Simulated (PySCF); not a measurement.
C$_{4}$HF$_{3}$N$_{2}$O$_{2}$

Input file:

```
{"job": {"kind": "nmr", "xc": "PBE0", "basis": "pcSseg-1"}, "charge": 0, "multiplicity": 1}
O      2.977559     1.451295    -0.196450
C      2.671751     0.298217    -0.130594
C      1.284061    -0.195157    -0.048137
N      0.921927    -1.445212     0.024262
N     -0.403391    -1.475633     0.082796
C     -0.805353    -0.241995     0.043326
C     -2.221649     0.253482     0.081656
F     -3.088988    -0.746891     0.163629
F     -2.514451     0.959279    -1.015168
F     -2.422632     1.056012     1.131662
O      0.209870     0.621177    -0.039713
H      3.392493    -0.535261    -0.123297
```

Run with:

```sh
OMP_NUM_THREADS=1 python probes_run.py task.json out
```

Geometry: GFN2-xTB.

Theory: PBE0/pcSseg-1, SCF density, gas phase, non-relativistic (PySCF).

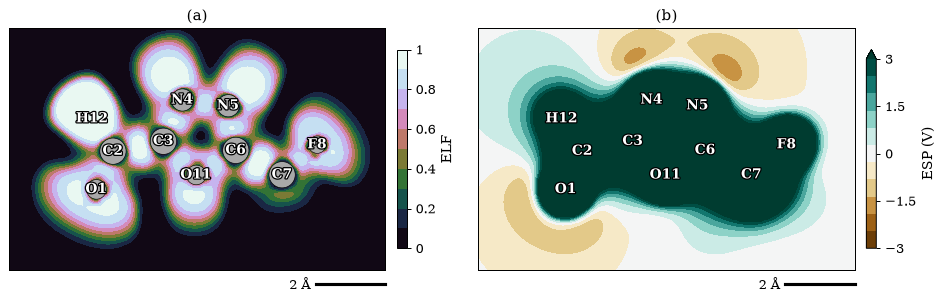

Figure 1. (a) ELF; (b) molecular electrostatic potential on the plane of atoms C2, C3 and O11. Grey discs cover the atomic cores in the ELF map.

### Describe what can be read from this map.

The plane passes through O, C, N, F and H nuclei.
C–O (1.19 Å): the ELF peaks at about 0.85 between the atoms (a multiple bond).
C–N (1.30 Å): the ELF peaks at about 0.90 between the atoms, as expected for localised, covalent bonding.
C–F (1.33 Å): the ELF peaks at about 0.85 between the atoms; a shared but strongly polarised pair.
N–N (1.33 Å): the ELF peaks at about 0.90 between the atoms (a covalent bond).
C–C (1.48 Å): the ELF peaks at about 0.95 between the atoms: a shared electron pair.
The ELF also peaks beside O1, O11, F8, N5 and N4, away from the bonds: lone-pair regions.
In this plane, outside the dense part of the molecule, the potential is most negative (−1.7 V) near N5.

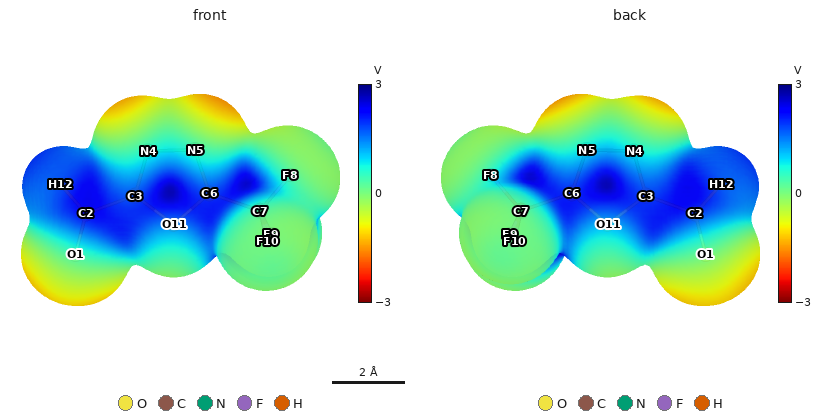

Figure 2. The molecular electrostatic potential painted on the density surface at 0.004 e/bohr³, seen from the front and from behind; the colour scale runs from red (negative) to blue (positive).

### Where is the surface potential most negative and most positive?

The most negative region (about −1.4 V) lies over N5, the most positive (about +2.6 V) over C3, C6 and C7. N5 is a likely acceptor of a hydrogen bond.

### How polar is the molecule by this calculation?

Its dipole moment is 0.67 D.

Time and hardware: the PBE0/pcSseg-1 NMR shielding run behind this (12 atoms in its input) took 33 s of wall time on one thread of Arm Neoverse V2, with a peak memory of 0.82 GiB. The host was shared with other jobs, which can slow a run.
